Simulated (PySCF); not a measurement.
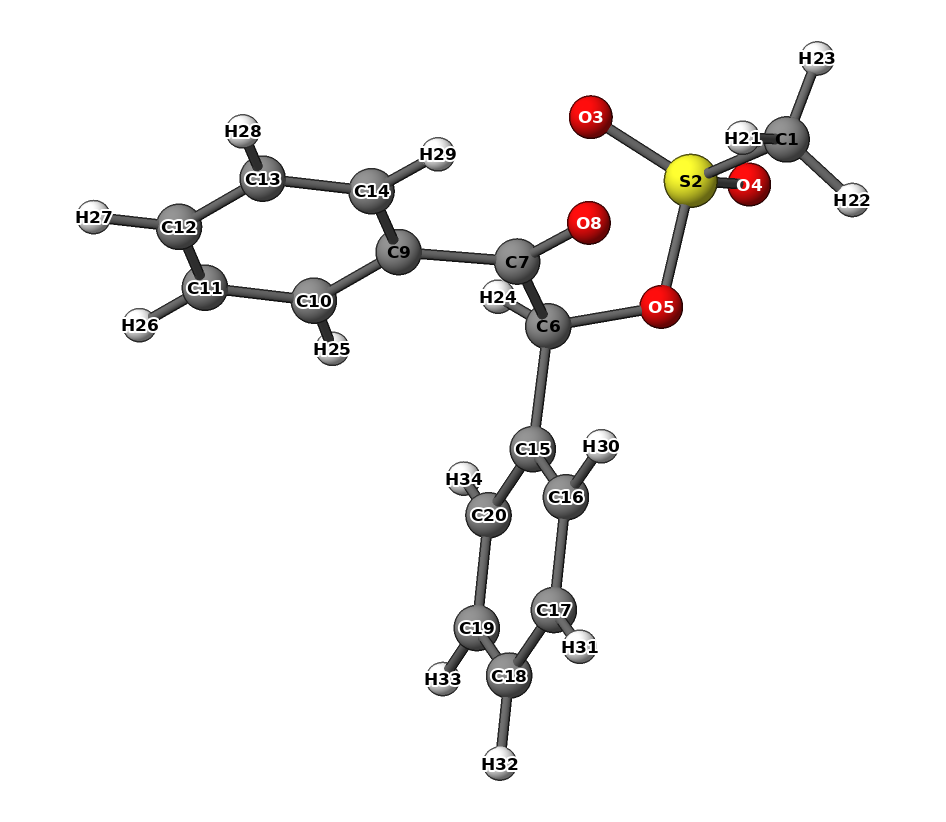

The questions are on isotropic NMR shieldings of the H atoms. The geometry was computed by an optimisation with GFN2-xTB. No frequency run is at hand to confirm it as a minimum. Method: GIAO KT3/pcSseg-1 NMR shielding, non-relativistic, gas phase (PySCF 2.14.0).

Give the isotropic NMR shieldings of the H atoms atom by atom.

| atom | σ (ppm) |
| --- | --- |
| H21 | 27.11 |
| H22 | 28.76 |
| H23 | 28.89 |
| H24 | 25.09 |
| H25 | 24.20 |
| H26 | 24.62 |
| H27 | 24.38 |
| H28 | 24.27 |
| H29 | 23.27 |
| H30 | 24.42 |
| H31 | 24.47 |
| H32 | 24.37 |
| H33 | 24.22 |
| H34 | 24.10 |

Run time: the KT3/pcSseg-1 NMR shielding run behind this (34 atoms in its input) took 91 s of wall time on one thread of Arm Neoverse N1, with a peak memory of 0.63 GiB. The host was shared with other jobs, which can slow a run.
